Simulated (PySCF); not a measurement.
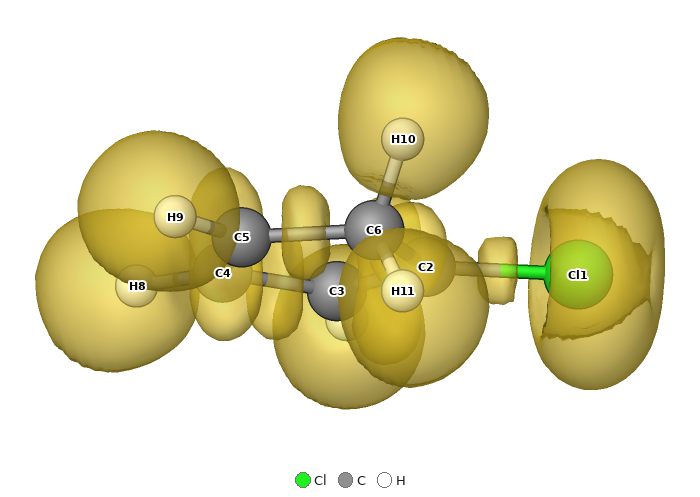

Figure 1: C₅H₅Cl (SMILES ClC1=CC=CC1). Isosurface of the electron localisation function at 0.8 (yellow), seen from one side. Only the valence region is drawn (cores and ρ < 0.01 e/Å³ removed).

Geometry: GFN2-xTB.

These are results of PBE0/def2-SVPD, SCF density, gas phase (PySCF), not measurements.

```csv
atom,x (Å),y (Å),z (Å)
Cl,-2.5698,1.1240,0.2039
C,-0.9720,0.5415,0.0199
C,0.0618,1.1625,-0.5689
C,1.2155,0.2937,-0.4886
C,0.8854,-0.8419,0.1413
C,-0.5547,-0.7991,0.5335
H,0.0578,2.1338,-1.0263
H,2.1794,0.5540,-0.8862
H,1.5214,-1.6802,0.3548
H,-1.1303,-1.6062,0.0771
H,-0.6892,-0.8794,1.6136
```

> Identify the bonds, lone pairs and shells in this picture.

The ELF exceeds this value in five regions between bonded C–C atoms (shared pairs), one region between bonded C–Cl atoms (shared pairs), five regions around hydrogen nuclei and one ring or bowl of non-bonding electrons around Cl.

Values along some short contacts:
C–C (1.34 Å): the ELF peaks at about 0.90 between the atoms (a short, multiple covalent bond). C–Cl (1.71 Å): the ELF peaks at about 0.90 between the atoms; localised, covalent bonding.

Run time: the TDDFT PBE0/def2-SVPD run behind this (11 atoms in its input) took 19 s (wall time) on one thread of Arm Neoverse V1, with a peak memory of 0.71 GiB. The host was shared with other jobs, which can slow a run.
